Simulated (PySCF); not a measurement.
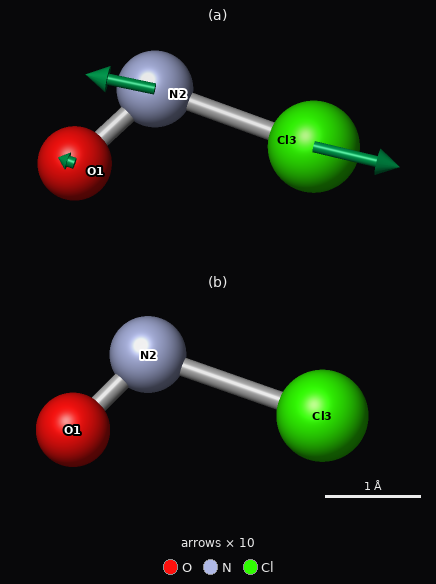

The structure of NOCl before (top) and after (bottom) a relaxation, at one scale. The green arrows give the displacements, 10 times their true length.

Style: ball-and-stick. Shown at a tilt.

The start comes from GFN2-xTB.

Computed with PBE0-D3(BJ)/def2-SVP geometry optimisation, gas phase (PySCF). 

**Describe what moved and what it gained.**

Over 5 geometry steps the energy falls by 0.139 eV. The atom that moves furthest after the best rigid fit is Cl3 (0.094 Å). By element the largest moves are Cl 0.094 Å, N 0.075 Å, O 0.019 Å. Among the contacts that change: N2–Cl3 1.792 → 1.960 Å, O1–N2 1.163 → 1.130 Å. Cost: 3.3 s on 1 thread of Arm Neoverse V1, with other jobs on the host.
